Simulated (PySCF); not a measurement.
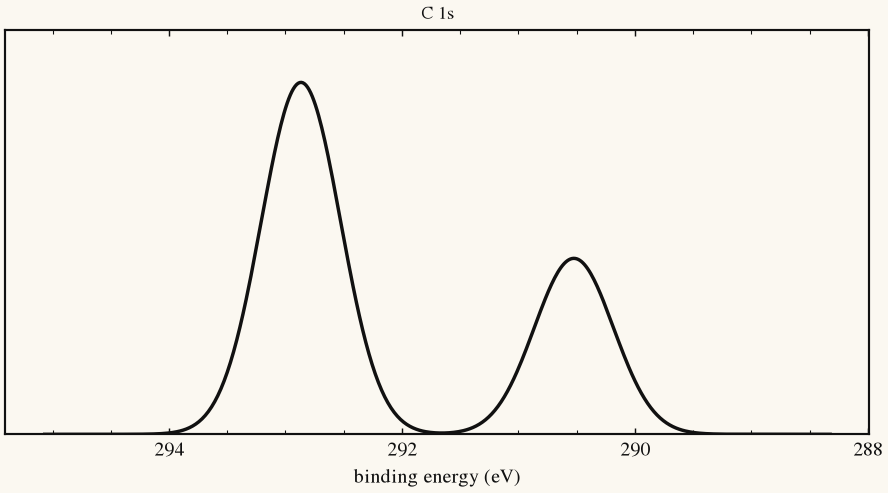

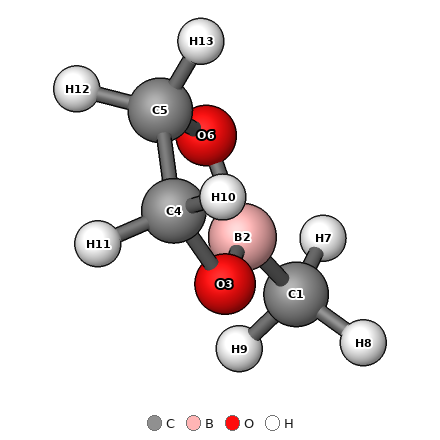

Simulated XPS of C₃H₇BO₂, SMILES CB1OCCO1. Vertical core-electron binding energies by ΔSCF (SCAN, def2-TZVP on the ionised atom, pcseg-1 elsewhere, spin-free X2C; PySCF, at a PBE0-D3(BJ)/def2-SVP geometry (no frequency check)), gas phase, against the vacuum level. One atom of each kind was ionised; within a panel, areas follow the number of like atoms, Gaussians of 0.8 eV full width. Only the regions named are shown.

Which atoms give which peak?

| level | atoms | binding energy (eV) |
| --- | --- | --- |
| C 1s | C4, C5 | 292.9 |
| C 1s | C1 | 290.5 |

How large is the chemical shift across the C 1s region?

2.3 eV, from C1 at 290.5 eV to C4, C5 at 292.9 eV.

Note: one conformer of a flexible molecule.

Time and hardware: the PySCF run behind this (13 atoms in its input) took 23 s of wall time on one thread of Arm Neoverse V2, with a peak memory of 0.57 GiB. The host was shared, so the time is rough.
